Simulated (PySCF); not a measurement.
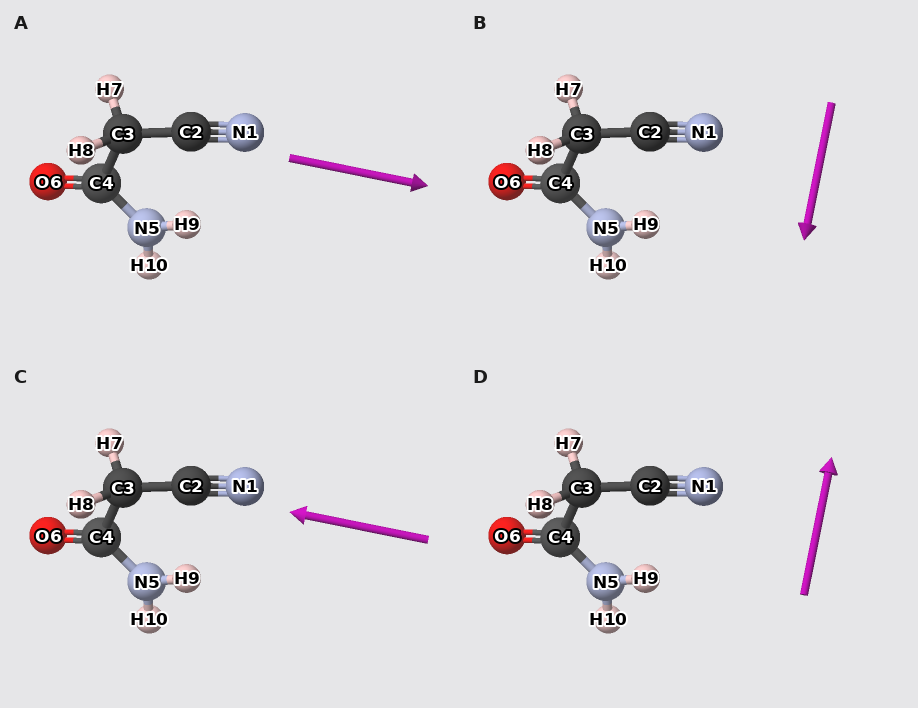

The same molecule four times, each with an arrow. Geometry: a frame of a GFN2-xTB molecular-dynamics simulation, not a minimum. Properties computed with PBE0/def2-SVPD, gas phase (PySCF 2.14.0).

> Which arrow points along the dipole moment, from the negative to the positive end?

B. The dipole moment is 1.40 D; it points from the side of H7 to the side of H10 (the outermost atoms at the two ends).

Time and hardware: the TDDFT PBE0/def2-SVPD run behind this (10 atoms in its input) took 28 s of wall time on one thread (processor not recorded).
